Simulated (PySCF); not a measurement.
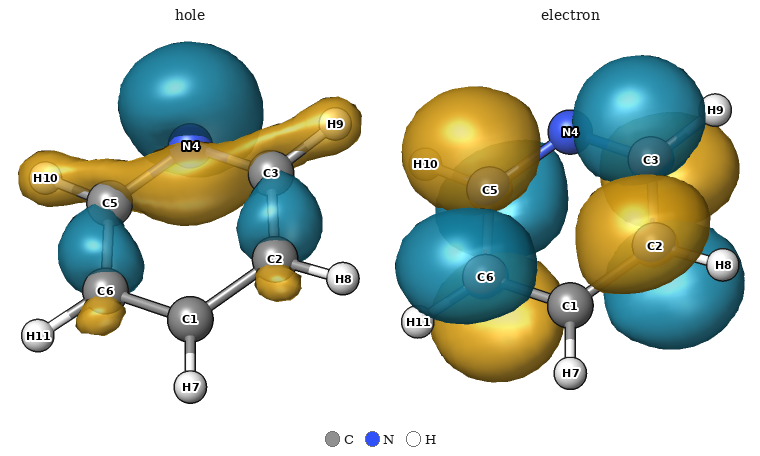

C₅H₅N, SMILES `c1ccncc1`. Leading natural transition orbital pair of S₂ (full linear response singlet states); the surfaces enclose about 78 % of each orbital's density.

Method: B3LYP/6-31G*; geometry: GFN2-xTB; program: PySCF. No frequency check shows the geometry to be a minimum. Without diffuse functions Rydberg states are missing, so the states' numbers hold for this basis only.

> What kind of excitation is it, and where does it lie?

5.14 eV (241 nm), f = 0.000 (dark), n → π*; the leading pair carries 100 %; hole on N4 (61 %), C3 and C5 (9 % each) and C2 and C6 (5 % each), electron on C2, C3, C5 and C6 (20 % each), N4 (6 %) and C1 (6 %); their centroids lie 1.2 Å apart. In canonical orbitals it is mainly HOMO → LUMO+1 (100 %). The HOMO–LUMO gap is 6.27 eV.

Cost of the run: 5.2 min on 1 thread of Arm Neoverse V1, with other jobs on the host, peak memory 0.61 GiB.
